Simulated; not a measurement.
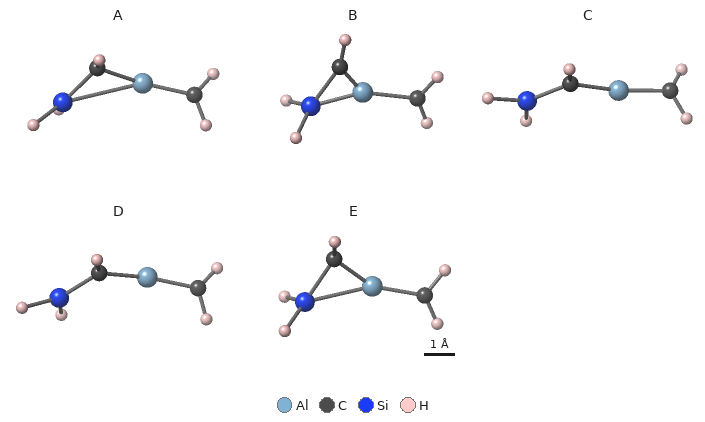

5 geometries from one relaxation of C2H5AlSi, in shuffled order. The picture is a ball-and-stick view, seen at a tilt.



The calculation used an electronic-structure code, RKS PBE-D4/def2-SVP. Settings: force threshold 0.03 eV/Å; at most 250 steps.

Put them in the order of the run, from the start to the converged end.

B, E, A, D, C. They are steps 0, 3, 7, 10, 22, at +1085.3 kJ/mol, +103.0 kJ/mol, +22.0 kJ/mol, +3.27 kJ/mol relative to the last. After 21 accepted moves (22 points after the start) the energy has fallen by 1085.3 kJ/mol. Largest force component: 32 eV/Å at the start, 0.012 eV/Å at the end. The line search rejected the trial step at point 15 of the run, counted from 0. The forces were under the threshold at step 16 (counted from 0), but the run went on from there. The largest move after the best rigid fit is that of an H atom, 2.01 Å. Largest moves by element: H 2.01 Å, Al 0.73 Å, Si 0.69 Å, C 0.67 Å. Among the contacts that change: Al–Si 1.838 → 3.165 Å, Al–C 1.342 → 1.917 Å, Al–C 1.933 → 1.817 Å, C–Si 1.800 → 1.729 Å. Bonds break: Al–Si (1.84 → 3.17 Å). Among the angles between lasting bonds that change: Al–C–Si 69.9° → 120.4°, Si–C–H 155.8° → 118.2°, C–Al–C 137.8° → 162.7°. Cost: 29 s on 2 threads of AMD EPYC 7B13, with other jobs on the host.
